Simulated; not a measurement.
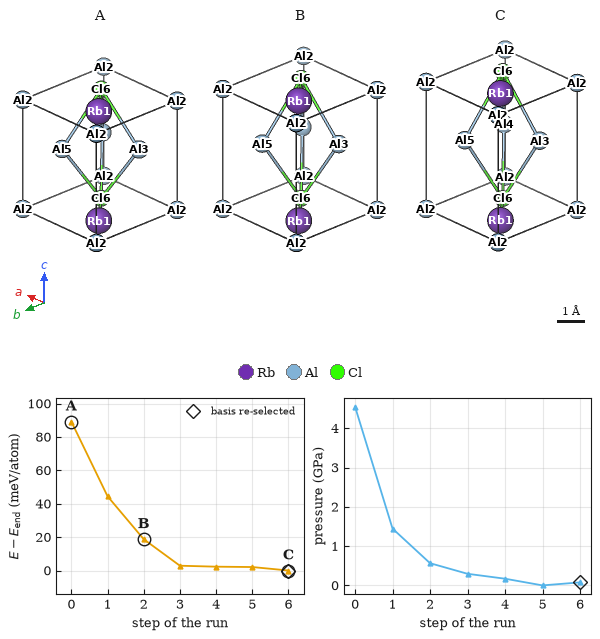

Frames of a relaxation of solid RbAl$_{4}$Cl (a generated structure, set up in P-6m2) (coarse preliminary run), marked on the history of the run. A ball-and-stick model of the cell of the calculation, seen from a free direction.

These are results of DFT PBE, scalar-relativistic, plane waves, PAW, not measurements. (plane-wave cutoff 420 eV; k-point mesh 3 × 3 × 4; occupations gaussian; smearing width 0.1 eV; no spin polarisation; cell and atoms relaxed; force threshold 0.04 eV/Å; at most 70 steps)

Q: Describe the path.

A: The largest moves relative to the cell, 0.009 Å, are those of Al3, Al4 and Al5. Al4 goes along [−1 1 0]. Cl and Rb stay in place. The drawn cell changes as follows: a = b 5.916 → 5.792 Å (−2.1 %), c 4.327 → 5.031 Å (+16.3 %); the volume changes by +11.4 %. Among the contacts that change: Al3–Cl6 2.756 → 3.015 Å, Rb1–Al2 3.416 → 3.344 Å, Rb1–Cl6 3.416 → 3.344 Å. The space group stays P-6m2 (No. 187). After 5 accepted moves (6 points after the start) the energy has fallen by 89.2 meV per atom. Largest force component: 0.072 eV/Å at the start, 0.0019 eV/Å at the end. Pressure: 4.55 GPa at the start and 0.08 GPa at the end. The SCF was repeated once at an unchanged geometry on a basis and grid sized afresh for the cell, which shifted the energy by 2.1 meV per atom at most. The run took 22 s on 1 thread of Arm Neoverse V1, on a shared host, peak memory 0.33 GiB. Energy changes below include the shifts from bases selected anew. From step 0 to 2: volume +9.8 %, energy −70.5 meV per atom. From step 2 to 6: volume +1.4 %, energy −18.7 meV per atom.
